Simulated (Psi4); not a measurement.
**C2H6S (ethanethiol), step by step**

We compute a geometry optimisation (singlet C2H6S, BP86/aug-cc-pVDZ), then the energy (doublet C2H6S+, UBP86/aug-cc-pVDZ), then a structure relaxation (doublet C2H6S+, UBP86/aug-cc-pVDZ), then the energy (singlet C2H6S, BP86/aug-cc-pVDZ) of C2H6S. 

Program for the calculation: Psi4 1.11.

## 1. The system as given

C2H6S has 9 atoms, charge 0, and is taken as a singlet. As SMILES, `CCS`. Geometry: relaxed at PBE0-D4/def2-TZVP. This is one conformer, not always the lowest. The run starts from this shape.

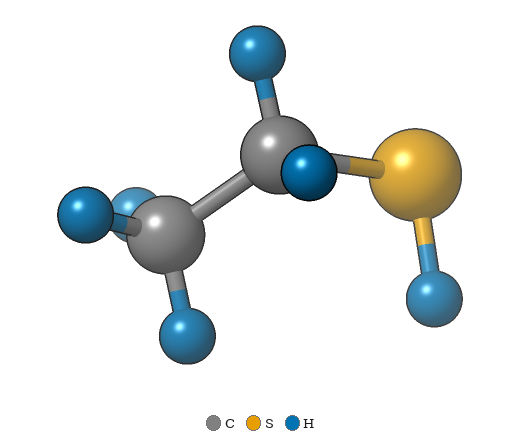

Viewed from a chosen angle; carbon grey, sulfur amber, hydrogen blue.

## 2. A geometry optimisation at BP86/aug-cc-pVDZ (density fitting) (run 1)

Contents of calc.py:

```python
import psi4

psi4.set_memory(1600000000)
psi4.set_num_threads(1)
psi4.core.set_output_file('psi4.out', False)

geom = psi4.geometry("""
0 1
C
C 1 1.514004
S 2 1.812736 1 114.11329
H 1 1.091279 2 110.95985 3 -56.69024
H 1 1.094065 4 108.51842 2 121.65591
H 1 1.092524 4 107.83743 5 116.53919
H 2 1.092757 1 110.80061 4 60.30991
H 2 1.091561 7 106.88419 1 -121.64498
H 3 1.342903 2 96.79823 8 63.31623
symmetry c1
""")

options = {'basis': 'aug-cc-pVDZ'}
psi4.set_options(options)

result, w = psi4.optimize("bp86", molecule=geom, return_wfn=True)
print(f'bp86 energy: {result:.10f} Eh')
print(geom.to_string(dtype='xyz', units='Angstrom'))
```

On the command line:

```sh
$ python calc.py
```

psi4.out:

```text
[...]
  Running in c1 symmetry.
[...]
  Nuclear repulsion =  107.631661634844804
[...]
  Multiplicity = 1
[...]
  Nalpha       = 17
  Nbeta        = 17
[...]
    Number of basis functions: 127
[...]
   @DF-RKS iter   1:  -477.49719095994533    1.17225e-01   7.98277e-03 ADIIS/DIIS
[...]
   @DF-RKS iter   7:  -478.06413596235012   -1.10845e-11   9.55678e-09 DIIS
[...]
  @DF-RKS Final Energy:  -478.06413596235012
   => Energetics <=
    Nuclear Repulsion Energy =            105.8138474571995999
    One-Electron Energy =                -866.0393617198476477
    Two-Electron Energy =                 320.9122514991899493
    DFT Exchange-Correlation Energy =     -38.7508731988919877
    Empirical Dispersion Energy =           0.0000000000000000
    VV10 Nonlocal Energy =                  0.0000000000000000
    Total Energy =                       -478.0641359623501216
[...]
  -Total Gradient:
     Atom            X                  Y                   Z
    ------   -----------------  -----------------  -----------------
       1        0.000020667232    -0.000006037694    -0.000066289529
       2        0.000003375321     0.000011008002     0.000050708394
       3       -0.000011009514    -0.000013072651    -0.000016561435
       4       -0.000015156699     0.000007144892     0.000009882597
       5       -0.000002243340    -0.000004947725     0.000024284590
       6        0.000014215488     0.000009266839     0.000025528303
       7       -0.000000853474     0.000001307660    -0.000023802519
       8        0.000000541024     0.000006004076    -0.000024476923
       9        0.000006808512    -0.000000855844     0.000014392588
[...]
```

On the terminal:

```text
Some dependencies such as QCElemental have not yet finished migration to pydantic v2. If issues are encountered please downgrade pydantic or upgrade QCElemental as appropriate
Optimizer: Optimization complete!
bp86 energy: -478.0641359624 Eh
9
0 1 C2H6S
C                     0.018784079097     0.889434252302    -1.547985162399
C                     0.018784079097     0.889434252302    -0.018607978782
S                     0.018784079097    -0.803265323577     0.739496823511
H                     0.882141955599     0.324399928524    -1.945800894228
H                     0.071978820053     1.929220798501    -1.930659750864
H                    -0.905132704087     0.428344591679    -1.947291390437
H                     0.942284263493     1.353469549307     0.378166840284
H                    -0.836707208618     1.459730882673     0.389050065593
H                    -1.197785703959    -1.193194770166     0.250018893744
```

It took 75 s on 1 thread of Intel Xeon Platinum 8259CL at 2.50GHz (Skylake/Cascade Lake), shared host; peak memory 1.1 GiB.

Step by step:

```
step  energy from the first frame kept (eV)  largest force (eV/Å)
   0                                 0.0000                0.9524
   1                                -0.0448                0.2272
   2                                -0.0459                0.1080
   3                                -0.0462                0.0076
   4                                -0.0462                0.0036
```

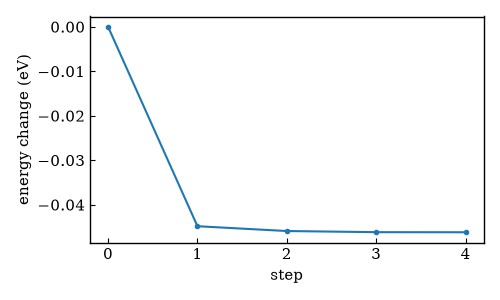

Energy along the run.

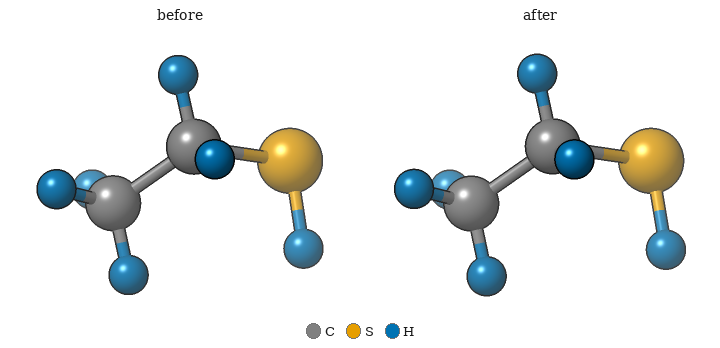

Before and after, at one scale.

After the run. Bond lengths: C1–C2 1.529 Å, C2–S3 1.855 Å, C1–H4 1.106 Å, C1–H5 1.109 Å, C1–H6 1.107 Å, C2–H7 1.107 Å, C2–H8 1.106 Å, S3–H9 1.368 Å. Some angles: C1–C2–S3 114.1°, C1–C2–H7 111.0°, C1–C2–H8 111.6°, S3–C2–H7 103.7°, S3–C2–H8 108.7°, C2–C1–H4 111.1°, C2–C1–H5 110.2°, C2–C1–H6 111.1°, C2–S3–H9 96.5°, H7–C2–H8 107.3°.

## 3. The doublet cation: the energy at UBP86/aug-cc-pVDZ (density fitting) (run 2)

Contents of input.inp:

```
memory 1600 MB

molecule molecule1 {
  1 2
  C
  C 1 R2
  S 2 R3 1 A3
  H 1 R4 2 A4 3 D4
  H 1 R5 4 A5 2 D5
  H 1 R6 4 A6 5 D6
  H 2 R7 1 A7 4 D7
  H 2 R8 7 A8 1 D8
  H 3 R9 2 A9 8 D9

  R2 = 1.529378
  R3 = 1.854711
  A3 = 114.12606
  R4 = 1.105852
  A4 = 111.08398
  D4 = -56.79682
  R5 = 1.109246
  A5 = 108.50638
  D5 = 121.26192
  R6 = 1.1071
  A6 = 107.99821
  D6 = 116.61743
  R7 = 1.107074
  A7 = 111.00194
  D7 = 59.88154
  R8 = 1.106023
  A8 = 107.27745
  D8 = -122.19959
  R9 = 1.368092
  A9 = 96.53894
  D9 = 61.75752
}

set {
  reference uks
}

energy('bp86/aug-cc-pVDZ')
print_variables()
```

On the command line:

```sh
$ psi4 -i input.inp -o input.out -n 1
```

input.out:

```text
[...]
  Running in c1 symmetry.
[...]
  Nuclear repulsion =  105.813843576806065
[...]
  Multiplicity = 2
[...]
  Nalpha       = 17
  Nbeta        = 16
[...]
    Number of basis functions: 127
[...]
   @DF-UKS iter   1:  -477.19555965121185    3.49565e-01   7.68327e-03 DIIS/ADIIS
[...]
   @DF-UKS iter  10:  -477.72489206296194   -1.30272e-07   9.04922e-07 DIIS
[...]
   @S^2 Observed:                7.528170055E-01
[...]
  @DF-UKS Final Energy:  -477.72489206296194
   => Energetics <=
    Nuclear Repulsion Energy =            105.8138435768060646
    One-Electron Energy =                -857.0639537590971031
    Two-Electron Energy =                 311.9756388141090611
    DFT Exchange-Correlation Energy =     -38.4504206947800213
    Empirical Dispersion Energy =           0.0000000000000000
    VV10 Nonlocal Energy =                  0.0000000000000000
    Total Energy =                       -477.7248920629619420
  UHF NO Occupations:
  HONO-2 :   15  A 1.9997510
  HONO-1 :   16  A 1.9990928
[...]
 Multipole Moments:
 ------------------------------------------------------------------------------------
     Multipole            Electronic (a.u.)      Nuclear  (a.u.)        Total (a.u.)
 ------------------------------------------------------------------------------------
 L = 1.  Multiply by 2.5417464519 to convert [e a0] to [Debye]
 Dipole X            :          0.5965624           -0.9774887           -0.3809263
 Dipole Y            :         -3.9884905            4.0117685            0.0232780
 Dipole Z            :          4.5391358           -4.4864504            0.0526854
 Magnitude           :                                                    0.3852564
[...]
```

Wall time 20 s (1 thread of Intel Xeon Platinum 8259CL at 2.50GHz (Skylake/Cascade Lake), shared host); peak memory 1.1 GiB.

## 4. The doublet cation: a structure relaxation at UBP86/aug-cc-pVDZ (density fitting) (run 3)

Contents of c2h6s.xyz:

```xyz
9
C2H6S
C     -0.690747     0.367704    -0.605117
C      0.643243    -0.212610    -0.133203
S      0.540964    -1.144037     1.467402
H     -1.455792    -0.424426    -0.705836
H     -0.565567     0.863493    -1.589469
H     -1.072397     1.123118     0.108580
H      1.024092    -0.965592    -0.849851
H      1.417760     0.571151    -0.037652
H      0.168074    -0.080511     2.242993
```

Contents of run.py:

```python
import psi4

psi4.set_memory(1600000000)
psi4.set_num_threads(1)
psi4.core.set_output_file('psi4.out', False)

with open('c2h6s.xyz') as f:
    atoms = ''.join(f.readlines()[2:])
geom = psi4.geometry('1 2\n' + atoms + 'symmetry c1')

psi4.set_options(dict(basis='aug-cc-pVDZ', reference='uks'))

e = psi4.optimize("bp86")
print('E =', round(e, 9))
print(geom.to_string(dtype='xyz', units='Angstrom'))
for k, v in sorted(psi4.core.scalar_variables().items()):
    print(f'{k:45s} {v:18.10f}')
```

On the command line:

```sh
$ python run.py
```

psi4.out:

```text
[...]
  Running in c1 symmetry.
[...]
  Nuclear repulsion =  105.813844334504310
[...]
  Multiplicity = 2
[...]
  Nalpha       = 17
  Nbeta        = 16
[...]
    Number of basis functions: 127
[...]
   @DF-UKS iter   1:  -477.19555948638617    3.49565e-01   7.68327e-03 ADIIS/DIIS
[...]
   @DF-UKS iter   8:  -477.72720492912953   -8.18545e-12   7.99228e-09 DIIS
[...]
   @S^2 Observed:                7.526412507E-01
[...]
  @DF-UKS Final Energy:  -477.72720492912953
   => Energetics <=
    Nuclear Repulsion Energy =            106.5092760002172412
    One-Electron Energy =                -858.4765571341411032
    Two-Electron Energy =                 312.6899677752228399
    DFT Exchange-Correlation Energy =     -38.4498915704285196
    Empirical Dispersion Energy =           0.0000000000000000
    VV10 Nonlocal Energy =                  0.0000000000000000
    Total Energy =                       -477.7272049291295275
  UHF NO Occupations:
  HONO-2 :   15  A 1.9997904
  HONO-1 :   16  A 1.9991667
[...]
  -Total Gradient:
     Atom            X                  Y                   Z
    ------   -----------------  -----------------  -----------------
       1       -0.000008446460     0.000015764635    -0.000025987964
       2       -0.000000563709    -0.000032216788    -0.000030067212
       3        0.000023261442    -0.000015103774     0.000017578695
       4        0.000009017569     0.000000015570     0.000005721683
       5       -0.000006230062     0.000002622105     0.000011049409
       6       -0.000004574156     0.000015080330    -0.000006265739
       7       -0.000015345835    -0.000001756214     0.000009043374
       8       -0.000008986632     0.000013770733     0.000014231476
       9        0.000002964027     0.000008130270    -0.000017758145
[...]
```

Wall time 4.1 min (1 thread of Intel Xeon Platinum 8259CL at 2.50GHz (Skylake/Cascade Lake), shared host); peak memory 1.1 GiB.

Steps, from the record of the run:

```
step  energy from the first frame kept (eV)  largest force (eV/Å)
   0                                 0.0000                0.9583
   1                                -0.0596                0.2594
   2                                -0.0616                0.1374
   3                                -0.0624                0.0802
   4                                -0.0625                0.0355
   5                                -0.0626                0.0503
   6                                -0.0626                0.0357
   7                                -0.0627                0.0187
   8                                -0.0629                0.0258
   9                                -0.0629                0.0071
  10                                -0.0629                0.0023
```

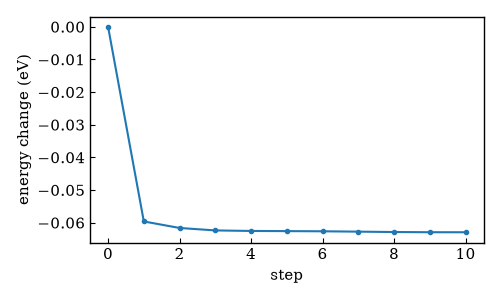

Energy along the run.

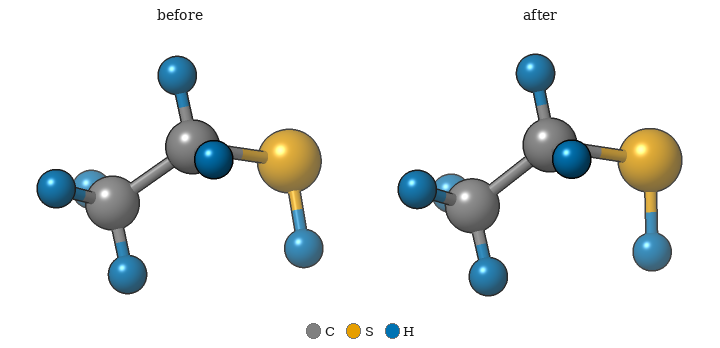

Before and after, at one scale.

After the run. Bond lengths: C1–C2 1.541 Å, C2–S3 1.814 Å, C1–H4 1.105 Å, C1–H5 1.107 Å, C1–H6 1.106 Å, C2–H7 1.107 Å, C2–H8 1.122 Å, S3–H9 1.384 Å. Some angles: C1–C2–S3 115.1°, C1–C2–H7 114.7°, C1–C2–H8 110.1°, S3–C2–H7 104.9°, S3–C2–H8 103.6°, C2–C1–H4 110.8°, C2–C1–H5 106.6°, C2–C1–H6 112.5°, C2–S3–H9 97.6°, H7–C2–H8 107.6°.

## 5. The energy at BP86/aug-cc-pVDZ (density fitting) (run 4)

Contents of input.dat:

```
memory 1.6 GB

molecule {
  0 1
  C     -1.43992784     0.64926832    -1.05936724
  C      1.11370820    -0.51992224    -0.29330061
  S      1.13942548    -2.08830799     2.75478416
  H     -2.90738144    -0.82444215    -1.23773471
  H     -1.14762879     1.55014423    -2.92437574
  H     -2.07871763     2.12178260     0.27844548
  H      1.86198872    -1.93888735    -1.63631574
  H      2.57802674     0.99987866    -0.08645119
  H     -0.12173427    -0.23944342     4.10644668
  units bohr
}

set globals {
  basis aug-cc-pVDZ
}

result = energy("bp86")
```

On the command line:

```sh
$ psi4 -n 1 input.dat output.dat
```

output.dat:

```text
[...]
  Running in c1 symmetry.
[...]
  Nuclear repulsion =  106.509280552814204
[...]
  Multiplicity = 1
[...]
  Nalpha       = 17
  Nbeta        = 17
[...]
    Number of basis functions: 127
[...]
   @DF-RKS iter   1:  -477.51659384092022    5.08914e-02   7.80170e-03 DIIS/ADIIS
[...]
   @DF-RKS iter   9:  -478.06113375594521   -1.76475e-07   9.73587e-07 DIIS
[...]
  @DF-RKS Final Energy:  -478.06113375594521
   => Energetics <=
    Nuclear Repulsion Energy =            106.5092805528142037
    One-Electron Energy =                -867.4253465825548801
    Two-Electron Energy =                 321.6077326780289241
    DFT Exchange-Correlation Energy =     -38.7528004042334189
    Empirical Dispersion Energy =           0.0000000000000000
    VV10 Nonlocal Energy =                  0.0000000000000000
    Total Energy =                       -478.0611337559452068
[...]
 Multipole Moments:
 ------------------------------------------------------------------------------------
     Multipole            Electronic (a.u.)      Nuclear  (a.u.)        Total (a.u.)
 ------------------------------------------------------------------------------------
 L = 1.  Multiply by 2.5417464519 to convert [e a0] to [Debye]
 Dipole X            :          2.2015967           -2.3643304           -0.1627336
 Dipole Y            :         -3.3517191            3.8623297            0.5106106
 Dipole Z            :          3.6474833           -4.0970072           -0.4495239
 Magnitude           :                                                    0.6994834
[...]
```

Wall time 13 s (1 thread of Intel Xeon Platinum 8259CL at 2.50GHz (Skylake/Cascade Lake), shared host); peak memory 1.1 GiB.

## 6. Results

```
                                                               quantity          value
                       run 1, BP86/aug-cc-pVDZ: total energy at the end  -478.06414 Eh
                                 run 1, BP86/aug-cc-pVDZ: dipole moment         1.72 D
                                   run 1, BP86/aug-cc-pVDZ: HOMO energy       -5.68 eV
                                   run 1, BP86/aug-cc-pVDZ: LUMO energy       -0.83 eV
                                 run 1, BP86/aug-cc-pVDZ: HOMO–LUMO gap        4.85 eV
                                    doublet cation, run 2: total energy  -477.72489 Eh
              doublet cation, run 2: HOMO energy (highest over α and β)      -14.08 eV
               doublet cation, run 2: LUMO energy (lowest over α and β)      -12.71 eV
                                            doublet cation, run 2: ⟨S²⟩          0.753
                         doublet cation, run 3: total energy at the end  -477.72720 Eh
              doublet cation, run 3: HOMO energy (highest over α and β)      -13.89 eV
               doublet cation, run 3: LUMO energy (lowest over α and β)      -12.55 eV
                                            doublet cation, run 3: ⟨S²⟩          0.753
                                  run 4, BP86/aug-cc-pVDZ: total energy  -478.06113 Eh
                                 run 4, BP86/aug-cc-pVDZ: dipole moment         1.78 D
                                   run 4, BP86/aug-cc-pVDZ: HOMO energy       -5.56 eV
                                   run 4, BP86/aug-cc-pVDZ: LUMO energy       -0.80 eV
                                 run 4, BP86/aug-cc-pVDZ: HOMO–LUMO gap        4.76 eV
adiabatic ionisation energy (to the doublet cation, no zero-point term)       9.168 eV
```

In words: The adiabatic ionisation energy (to the doublet cation, no zero-point term) is 9.17 eV (211 kcal/mol). The optimisation (run 1, BP86/aug-cc-pVDZ) took 5 steps and changed the energy by -0.046 eV. The optimisation (doublet cation, run 3) took 11 steps and changed the energy by -0.063 eV.
